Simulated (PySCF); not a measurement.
CH4AlCl: several calculations on one system

### Relaxation

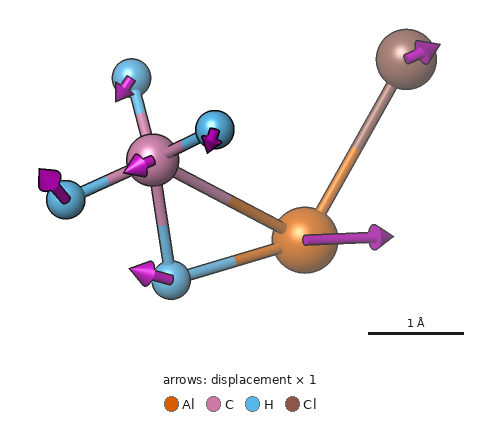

A relaxation of CH4AlCl (started from a transition state, displaced along its imaginary mode). The starting structure is drawn; purple arrows show the displacements, at their true length. The two geometries are superimposed by the best rigid fit.

The picture is a ball-and-stick view, seen at a tilt.

The calculation used RKS PBE0-D4/def2-TZVP, density fitting (PySCF 2.14.0). 

What did the optimiser do to the structure, and how much energy did it gain?

Answer. After 26 geometry steps the energy has fallen by 1.925 eV. The Al atom moves most after the best rigid fit: 1.09 Å. Largest moves by element: Al 1.09 Å, H 0.60 Å, Cl 0.44 Å, C 0.38 Å. Some distances before and after: Al–H 1.764 → 3.339 Å, Al–C 2.358 → 3.682 Å, C–H 1.386 → 1.091 Å, Al–Cl 2.187 → 2.149 Å. Bonds break, among them: Al–C (2.36 → 3.68 Å), Al–H (1.76 → 3.34 Å). Bond angles that change, for instance: H–C–H 84.4° → 109.0°, H–C–H 122.5° → 109.8°, H–C–H 118.2° → 109.9°.

### Relaxation

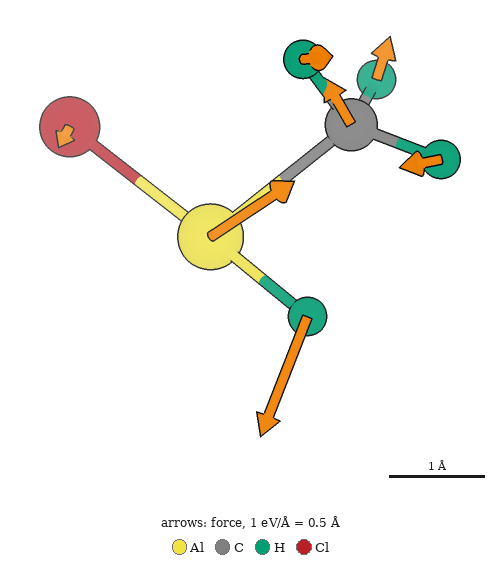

Starting geometry of CH$_{4}$AlCl (started from a transition state, displaced along its imaginary mode) with the computed forces as orange arrows. The picture is a ball-and-stick view, seen from a free direction.

All numbers below come from PySCF, RKS PBE0-D4/def2-TZVP, density fitting. 

Question: What follows when this structure is relaxed?

Answer: It isn't relaxed: the largest force vector, on an H atom, is 2.75 eV/Å. The final displacements follow the starting forces only in part (cosine between the two patterns 0.73). An H atom moves most after the best rigid fit: 1.00 Å. By element the largest moves are H 1.00 Å, Cl 0.40 Å, Al 0.31 Å, C 0.24 Å. Near-neighbour distances that change, for instance: Al–C 2.004 → 1.938 Å, Al–H 1.549 → 1.579 Å, C–H 1.116 → 1.093 Å, Al–Cl 2.083 → 2.106 Å. Among the angles between lasting bonds that change: H–Al–Cl 173.7° → 116.1°, C–Al–H 70.1° → 125.9°, Al–C–H 124.8° → 112.3°. After 13 geometry steps the energy has fallen by 57.0 kcal/mol.

### Reaction

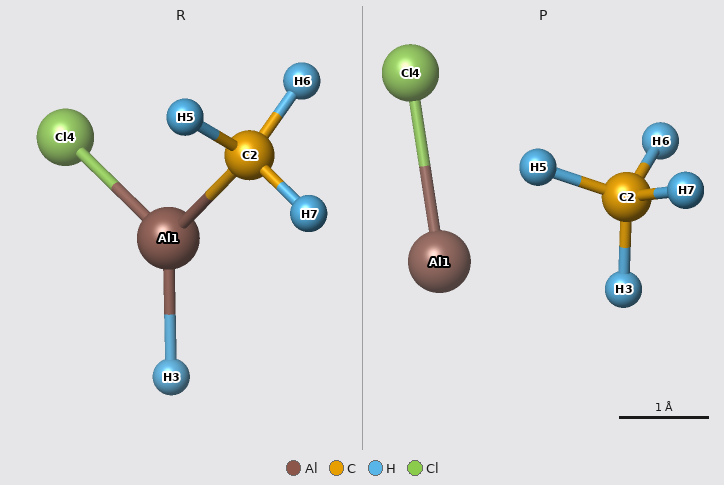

Reactant (R) and product (P) of one elementary step of CH₄AlCl. Style: ball-and-stick. Shown from a free direction.

Stationary points at PBE0-D4/def2-TZVP, single-point energies with CCSD(T)/CBS, B3LYP-D4, PBE-D4, CCSD(T) (def2-TZVPP where no basis is named; PySCF 2.14.0). The energies are electronic, without zero-point or thermal terms, and both ends are the relaxed geometries reached downhill from the saddle, with any fragments still in contact. CCSD(T)/CBS stands for a frozen-core estimate: MP2 correlation extrapolated from def2-TZVPP and def2-QZVPP, CCSD(T) minus MP2 from the smaller set.

R:
```xyz
7

Al   -0.5985   -0.8101    0.0249
C     0.4604    0.8029   -0.1566
H    -1.7848   -1.2500   -0.9196
Cl   -0.1427   -2.1202    1.6091
H     1.4944    0.5535   -0.4163
H     0.4997    1.3536    0.7877
H     0.0714    1.4703   -0.9293
```

P:
```xyz
7

Al   -1.1451   -2.3467    0.6506
C     0.1416    0.8891   -0.5471
H    -0.7188    0.4784   -1.0769
Cl    0.4336   -2.1072    2.0881
H     0.9851    0.2033   -0.6239
H    -0.1066    1.0373    0.5037
H     0.4103    1.8458   -0.9944
```

Predict the saddle point between them and the barrier.

Answer. Counted by bonded pieces, R holds CH₄AlCl and P holds AlCl + CH₄. From R over the saddle to P, a bond forms: C2–H3 (3.14 → 1.73 → 1.09 Å). Bonds break: Al1–C2 (1.94 → 2.18 → 3.68 Å), Al1–H3 (1.58 → 1.57 → 3.34 Å). The saddle has one imaginary mode, 1456i cm⁻¹. The end P keeps a soft imaginary mode of 32i cm⁻¹, so it isn't quite a minimum. With CCSD(T)/CBS the barrier is 80.9 kcal/mol from R and 69.4 kcal/mol from P, and P lies 11.5 kcal/mol above R. By Pauling bond orders of the changing bonds the saddle lies closer to R, the lower end, against what Hammond's postulate suggests.

```
      level  barrier from R (kcal/mol)  barrier from P (kcal/mol)  P less R (kcal/mol)
CCSD(T)/CBS                       80.9                       69.4                 11.5
   B3LYP-D4                       79.5                       70.8                  8.7
     PBE-D4                       71.6                       62.1                  9.5
    CCSD(T)                       81.5                       71.1                 10.4
```

Against CCSD(T)/CBS, CCSD(T) comes closest on the barrier from R (+0.5 kcal/mol) and PBE-D4 misses most (−9.4 kcal/mol). At 1 of the 3 structures the mean-field solution behind CCSD(T) isn't stable (a lower one of broken symmetry exists), so those energies are less reliable.

Saddle geometry:

```xyz
7

Al   -0.8206   -1.2411    0.1275
C     0.2339    0.6287   -0.2485
H    -1.1151   -0.1646   -0.9795
Cl    0.2844   -1.9160    1.7817
H     1.2403    0.2202   -0.4067
H     0.1446    1.0946    0.7406
H     0.0326    1.3783   -1.0152
```

The saddle point in the same view, with dashed sticks for the bonds that form or break:

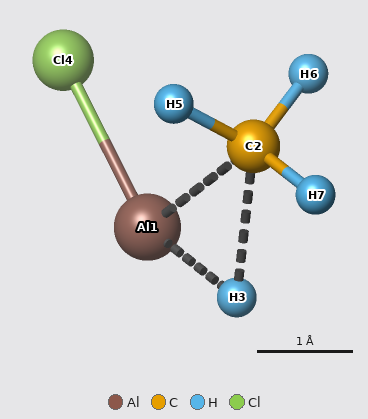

Wall times with 7 atoms in the input, where recorded: B3LYP-D4/def2-TZVPP (3 runs), 5.4 to 6.1 s each; PBE-D4/def2-TZVPP (3 runs), 5.8 to 6.7 s each; PBE0-D4/def2-TZVP vibrational analysis (3 runs), 64 s each; CCSD(T)/def2-TZVPP (3 runs), 66 to 78 s each; PBE0-D4/def2-TZVP (2 runs), 61 s to 1.9 min each. They ran on 4 threads of Intel Xeon Platinum 8581C. This isn't a like-for-like benchmark. The hosts were shared, so the times are rough.
